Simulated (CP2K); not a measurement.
# Near-edge X-ray absorption of cyclohexane by TDDFT, part 2 of 2

Aim: the absorption lines of gas-phase cyclohexane (C K edge), atom by atom, and how they depend on functional, basis and the core-level correction.

CP2K 2026.2; core excitations of cyclohexane by linear-response TDDFT with core-valence separation.

So far. Step 4 (GW2X correction, C K edge): Against PBEh(45%) in aug-cc-pVDZ, the leading line moves by +5.93 eV, to 289.56 eV. Step 5 (Another functional, C K edge): Against PBEh(45%) in aug-cc-pVDZ, the leading line moves by -6.58 eV, to 277.05 eV; the strength of C1's goes from 0.0095 to 0.0039. The next line of C1 over the strength cut lies 0.41 eV higher, against 0.47.

## 6. Another basis, C K edge

Level of this step: core excitations by linear-response TDDFT with core-valence separation, all-electron GAPW, PBEh(45%) (CP2K).

Changed: basis from aug-cc-pVDZ to pc-1.

The input, run.inp:

```
&GLOBAL
  PROJECT mol
  RUN_TYPE ENERGY
  PRINT_LEVEL LOW
  PREFERRED_DIAG_LIBRARY SCALAPACK
&END GLOBAL
&FORCE_EVAL
  &DFT
    BASIS_SET_FILE_NAME EMSL_BASIS_SETS
    POTENTIAL_FILE_NAME POTENTIAL
    AUTO_BASIS RI_XAS MEDIUM
    CHARGE 0
    &MGRID
      CUTOFF 300
      REL_CUTOFF 50
      NGRIDS 5
    &END MGRID
    &QS
      METHOD GAPW
    &END QS
    &POISSON
      PERIODIC NONE
      PSOLVER WAVELET
    &END POISSON
    &SCF
      SCF_GUESS ATOMIC
      EPS_SCF 1.0E-07
      MAX_SCF 60
    &END SCF
    &XC
      &XC_FUNCTIONAL
        &HYB_GGA_XC_PBEH
          _BETA 0.45
        &END HYB_GGA_XC_PBEH
      &END XC_FUNCTIONAL
      &HF
        FRACTION 0.45
        &MEMORY
          MAX_MEMORY 6000
        &END MEMORY
      &END HF
    &END XC
    &XAS_TDP
      &DONOR_STATES
        DEFINE_EXCITED BY_INDEX
        ATOM_LIST 1
        STATE_TYPES 1s
        N_SEARCH 6
        LOCALIZE
      &END DONOR_STATES
      TAMM_DANCOFF T
      N_EXCITED 30
      GRID C 150 200
      &KERNEL
        RI_REGION 3
        &XC_FUNCTIONAL
          &HYB_GGA_XC_PBEH
            _BETA 0.45
          &END HYB_GGA_XC_PBEH
        &END XC_FUNCTIONAL
        &EXACT_EXCHANGE
          FRACTION 0.45
        &END EXACT_EXCHANGE
      &END KERNEL
    &END XAS_TDP
    &LOCALIZE
    &END LOCALIZE
  &END DFT
  &SUBSYS
    &CELL
      ABC 13 13 13
      PERIODIC NONE
    &END CELL
    &TOPOLOGY
      &CENTER_COORDINATES
      &END CENTER_COORDINATES
    &END TOPOLOGY
    &COORD
      C    -0.681054    1.134388   -0.670765
      C     0.756158    1.268981   -0.149847
      C     1.476741   -0.085666   -0.118315
      C     0.681054   -1.134388    0.670765
      C    -0.756158   -1.268981    0.149847
      C    -1.476741    0.085666    0.118315
      H    -0.655070    0.843767   -1.735733
      H    -1.192283    2.108704   -0.628118
      H     1.318993    1.983355   -0.770513
      H     0.734504    1.692338    0.869632
      H     1.621929   -0.443659   -1.152702
      H     2.482968    0.030072    0.313571
      H     1.192283   -2.108704    0.628118
      H     0.655070   -0.843767    1.735733
      H    -1.318993   -1.983355    0.770513
      H    -0.734504   -1.692338   -0.869632
      H    -1.621929    0.443659    1.152702
      H    -2.482968   -0.030072   -0.313571
    &END COORD
    &KIND C
      BASIS_SET pc-1
      POTENTIAL ALL
    &END KIND
    &KIND H
      BASIS_SET pc-1
      POTENTIAL ALL
    &END KIND
  &END SUBSYS
&END FORCE_EVAL
```

The run is started by

```bash
> OMP_NUM_THREADS=2 cp2k.psmp -i run.inp -o run.out
```

Numbers of over 12 decimals in the logs are rounded to 6 here.

Log:

```text
 [... SCF ...]
 Total energy:                                              -235.580965
 [...]
  # Start of calculations for donor state of type 1s for atom   1 of kind C
    The following localized MO(s) have been associated with the donor state(s)
    based on the overlap with the components of a minimal STO basis:
                                             Spin   MO index     overlap(sum)
                                                1          5          0.99811
    The next best overlap for spin 1 is 0.00000 for MO with index    1
    Mulliken population analysis retricted to the associated MO(s) yields:
                                                  Spin  MO index     charge
                                                     1         5      0.999
    Calculations done:
    First singlet XAS excitation energy (eV):                284.139990
  !===========================================================================!
  !     End of TDDFPT driven X-rays absorption spectroscopy calculations      !
  !===========================================================================!
 ENERGY| Total FORCE_EVAL ( QS ) energy [hartree]           -235.580965
```

Wall time 34 s (2 threads of Arm Neoverse V2, shared host); peak memory 1.4 GiB.

Against PBEh(45%) in aug-cc-pVDZ, the leading line moves by +0.51 eV, to 284.14 eV; the strength of C1's goes from 0.0095 to 0.0179. The next line of C1 over the strength cut lies 0.37 eV higher, against 0.47.

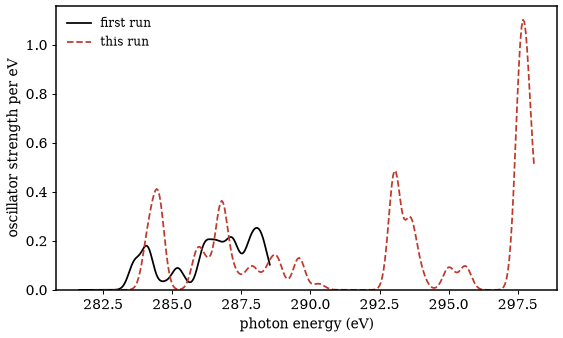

This run beside the first.

## 7. Scalar relativity, C K edge

Changed: relativity from none to ZORA.

The input, run.inp:

```
&GLOBAL
  PROJECT mol
  RUN_TYPE ENERGY
  PRINT_LEVEL LOW
  PREFERRED_DIAG_LIBRARY SCALAPACK
&END GLOBAL
&FORCE_EVAL
  &DFT
    BASIS_SET_FILE_NAME EMSL_BASIS_SETS
    POTENTIAL_FILE_NAME POTENTIAL
    AUTO_BASIS RI_XAS MEDIUM
    CHARGE 0
    &MGRID
      CUTOFF 300
      REL_CUTOFF 50
      NGRIDS 5
    &END MGRID
    &QS
      METHOD GAPW
    &END QS
    &POISSON
      PERIODIC NONE
      PSOLVER WAVELET
    &END POISSON
    &SCF
      SCF_GUESS ATOMIC
      EPS_SCF 1.0E-07
      MAX_SCF 60
    &END SCF
    &RELATIVISTIC
      METHOD ZORA
      ZORA_TYPE MP
      TRANSFORMATION ATOM
    &END RELATIVISTIC
    &XC
      &XC_FUNCTIONAL
        &HYB_GGA_XC_PBEH
          _BETA 0.45
        &END HYB_GGA_XC_PBEH
      &END XC_FUNCTIONAL
      &HF
        FRACTION 0.45
        &MEMORY
          MAX_MEMORY 6000
        &END MEMORY
      &END HF
    &END XC
    &XAS_TDP
      &DONOR_STATES
        DEFINE_EXCITED BY_INDEX
        ATOM_LIST 1
        STATE_TYPES 1s
        N_SEARCH 6
        LOCALIZE
      &END DONOR_STATES
      TAMM_DANCOFF T
      N_EXCITED 30
      GRID C 150 200
      &KERNEL
        RI_REGION 3
        &XC_FUNCTIONAL
          &HYB_GGA_XC_PBEH
            _BETA 0.45
          &END HYB_GGA_XC_PBEH
        &END XC_FUNCTIONAL
        &EXACT_EXCHANGE
          FRACTION 0.45
        &END EXACT_EXCHANGE
      &END KERNEL
    &END XAS_TDP
    &LOCALIZE
    &END LOCALIZE
  &END DFT
  &SUBSYS
    &CELL
      ABC 13 13 13
      PERIODIC NONE
    &END CELL
    &TOPOLOGY
      &CENTER_COORDINATES
      &END CENTER_COORDINATES
    &END TOPOLOGY
    &COORD
      C    -0.681054    1.134388   -0.670765
      C     0.756158    1.268981   -0.149847
      C     1.476741   -0.085666   -0.118315
      C     0.681054   -1.134388    0.670765
      C    -0.756158   -1.268981    0.149847
      C    -1.476741    0.085666    0.118315
      H    -0.655070    0.843767   -1.735733
      H    -1.192283    2.108704   -0.628118
      H     1.318993    1.983355   -0.770513
      H     0.734504    1.692338    0.869632
      H     1.621929   -0.443659   -1.152702
      H     2.482968    0.030072    0.313571
      H     1.192283   -2.108704    0.628118
      H     0.655070   -0.843767    1.735733
      H    -1.318993   -1.983355    0.770513
      H    -0.734504   -1.692338   -0.869632
      H    -1.621929    0.443659    1.152702
      H    -2.482968   -0.030072   -0.313571
    &END COORD
    &KIND C
      BASIS_SET aug-cc-pVDZ
      POTENTIAL ALL
    &END KIND
    &KIND H
      BASIS_SET aug-cc-pVDZ
      POTENTIAL ALL
    &END KIND
  &END SUBSYS
&END FORCE_EVAL
```

Log:

```text
 [... SCF ...]
 Total energy:                                              -235.783572
 [...]
  # Start of calculations for donor state of type 1s for atom   1 of kind C
    The following localized MO(s) have been associated with the donor state(s)
    based on the overlap with the components of a minimal STO basis:
                                             Spin   MO index     overlap(sum)
                                                1          3          0.98401
    The next best overlap for spin 1 is 0.00000 for MO with index    1
    Mulliken population analysis retricted to the associated MO(s) yields:
                                                  Spin  MO index     charge
                                                     1         3      0.983
    Calculations done:
    First singlet XAS excitation energy (eV):                283.928487
  !===========================================================================!
  !     End of TDDFPT driven X-rays absorption spectroscopy calculations      !
  !===========================================================================!
 ENERGY| Total FORCE_EVAL ( QS ) energy [hartree]           -235.783572
```

It took 93 s on 2 threads; peak memory 3.1 GiB.

Against PBEh(45%) in aug-cc-pVDZ, the leading line moves by +0.30 eV, to 283.93 eV.

## 8. Another input, C K edge

In this try the input is made faulty on purpose, to show what that does.

The input, run.inp:

```
&GLOBAL
  PROJECT mol
  RUN_TYPE ENERGY
  PRINT_LEVEL LOW
  PREFERRED_DIAG_LIBRARY SCALAPACK
&END GLOBAL
&FORCE_EVAL
  &DFT
    BASIS_SET_FILE_NAME EMSL_BASIS_SETS
    POTENTIAL_FILE_NAME POTENTIAL
    AUTO_BASIS RI_XAS MEDIUM
    CHARGE 0
    &MGRID
      CUTOFF 300
      REL_CUTOFF 50
      NGRIDS 5
    &END MGRID
    &QS
      METHOD GAPW
    &END QS
    &POISSON
      PERIODIC NONE
      PSOLVER WAVELET
    &END POISSON
    &SCF
      SCF_GUESS RESTART
      EPS_SCF 1.0E-07
      MAX_SCF 60
    &END SCF
    &XC
      &XC_FUNCTIONAL
        &HYB_GGA_XC_PBEH
          _BETA 0.45
        &END HYB_GGA_XC_PBEH
      &END XC_FUNCTIONAL
      &HF
        FRACTION 0.45
        &MEMORY
          MAX_MEMORY 6000
        &END MEMORY
      &END HF
    &END XC
    &XAS_TDP
      &DONOR_STATES
        DEFINE_EXCITED BY_INDEX
        ATOM_LIST 1
        STATE_TYPES 1s
        N_SEARCH 6
        LOCALIZE
      &END DONOR_STATES
      TAMM_DANCOFF T
      N_EXCITED 30
      GRID C 10 15
      &KERNEL
        RI_REGION 3
        &XC_FUNCTIONAL
          &HYB_GGA_XC_PBEH
            _BETA 0.45
          &END HYB_GGA_XC_PBEH
        &END XC_FUNCTIONAL
        &EXACT_EXCHANGE
          FRACTION 0.45
        &END EXACT_EXCHANGE
      &END KERNEL
    &END XAS_TDP
    &LOCALIZE
    &END LOCALIZE
  &END DFT
  &SUBSYS
    &CELL
      ABC 13 13 13
      PERIODIC NONE
    &END CELL
    &TOPOLOGY
      &CENTER_COORDINATES
      &END CENTER_COORDINATES
    &END TOPOLOGY
    &COORD
      C    -0.681054    1.134388   -0.670765
      C     0.756158    1.268981   -0.149847
      C     1.476741   -0.085666   -0.118315
      C     0.681054   -1.134388    0.670765
      C    -0.756158   -1.268981    0.149847
      C    -1.476741    0.085666    0.118315
      H    -0.655070    0.843767   -1.735733
      H    -1.192283    2.108704   -0.628118
      H     1.318993    1.983355   -0.770513
      H     0.734504    1.692338    0.869632
      H     1.621929   -0.443659   -1.152702
      H     2.482968    0.030072    0.313571
      H     1.192283   -2.108704    0.628118
      H     0.655070   -0.843767    1.735733
      H    -1.318993   -1.983355    0.770513
      H    -0.734504   -1.692338   -0.869632
      H    -1.621929    0.443659    1.152702
      H    -2.482968   -0.030072   -0.313571
    &END COORD
    &KIND C
      BASIS_SET aug-cc-pVDZ
      POTENTIAL ALL
    &END KIND
    &KIND H
      BASIS_SET aug-cc-pVDZ
      POTENTIAL ALL
    &END KIND
  &END SUBSYS
&END FORCE_EVAL
```

Log:

```text
 [... SCF ...]
 Total energy:                                              -235.657822
 [...]
  # Start of calculations for donor state of type 1s for atom   1 of kind C
    The following localized MO(s) have been associated with the donor state(s)
    based on the overlap with the components of a minimal STO basis:
                                             Spin   MO index     overlap(sum)
                                                1          3          0.98944
    The next best overlap for spin 1 is 0.00000 for MO with index    1
    Mulliken population analysis retricted to the associated MO(s) yields:
                                                  Spin  MO index     charge
                                                     1         3      0.989
    Calculations done:
    First singlet XAS excitation energy (eV):                283.634906
  !===========================================================================!
  !     End of TDDFPT driven X-rays absorption spectroscopy calculations      !
  !===========================================================================!
 ENERGY| Total FORCE_EVAL ( QS ) energy [hartree]           -235.657822
```

Elapsed: 32 s, on 2 threads; peak memory 2.9 GiB; 61 s of CPU time.

The input has a fault: the atomic grid of the kernel is far too coarse. Against PBEh(45%) in aug-cc-pVDZ, the leading lines stay where they were.

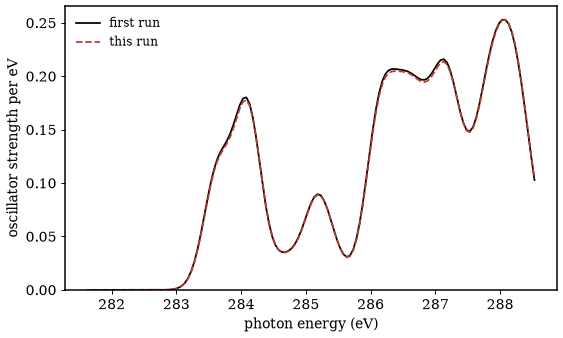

This run beside the first.

## 9. The C K edge level by level

| level | exact exchange (%) | C1 (eV) |
| --- | --- | --- |
| PBE0 | 25 | 277.05 |
| PBEh(45%) | 45 | 283.63 |
| PBEh(45%) + GW2X | 45 | 289.56 |

Leading lines.

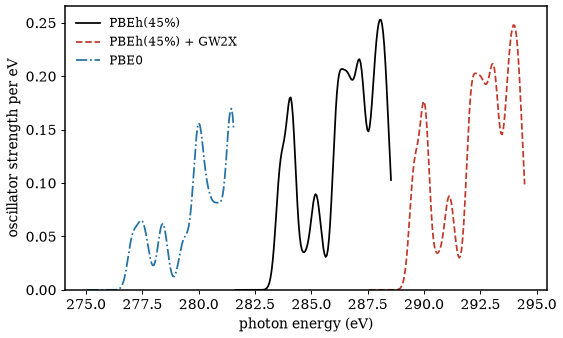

The spectrum at each level.

## 10. Results

| Property | Result |
| --- | --- |
| C 1s ionisation energy, PBEh(45%) + GW2X | C1 291.44 eV |
| C K edge, leading lines, PBEh(45%) + GW2X | C1 289.56 eV |

What this shows: ZORA raises the C K line by 0.30 eV in this basis. At the C K edge the leading line of C1 moves from 277.1 eV (PBE0) to 283.6 eV (PBEh(45%)); with GW2X it lies at 289.6 eV (PBEh(45%)). Lines are vertical, at one geometry, with no vibrational structure. GW2X ionisation energies and lines can be off by 1 to 2 eV either way, and a good line position may hide errors that cancel. These values hold no scalar relativity, about 0.1 eV for C 1s. Rydberg lines, and the discretised continuum above threshold, depend on the basis and the box.

[Banner, clock and machine lines of the logs are left out without a mark of their own.]

[Logs are printed without paths, hosts, clocks, repeated set-up lines and the standing remarks that a program may print on its own settings, such as how far it seeks lower states.]

[Hosts, paths, dates, database ids (printed as entryN), source tags and the programs' standing remarks are cut or masked in the printed files.]
